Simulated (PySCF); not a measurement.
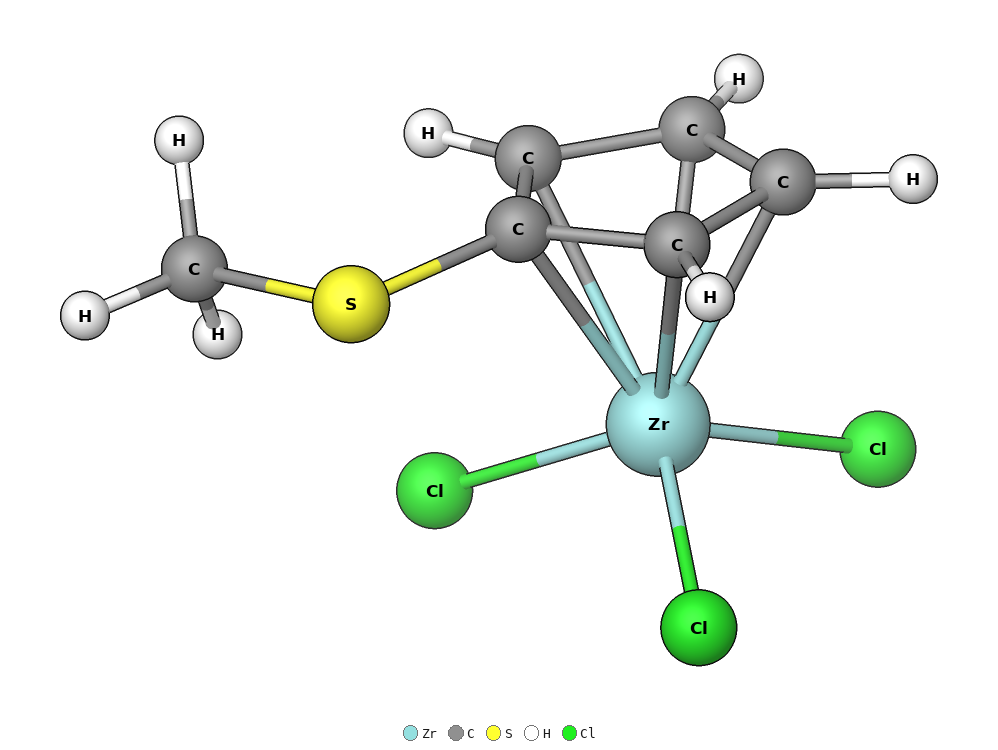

Charge 0, singlet. Computed geometry: PBE0-D3(BJ)/def2-SVP optimisation. No frequency run is at hand to confirm it as a minimum.

Describe the coordination sphere.

Zr binds 8 atoms: 5 C at 2.47 Å, 3 Cl at 2.35–2.38 Å.

What are the formal oxidation state of the metal and its number of d electrons?

Zr(IV), d⁰, counting the ligands as closed-shell ions or neutral donors.

The PBE0-D3(BJ)/def2-SVP geometry optimisation behind this (18 atoms in its input) took 28 min (wall time) on one thread of Arm Neoverse V2, with a peak memory of 1.4 GiB. The host was shared with other jobs, which can slow a run.
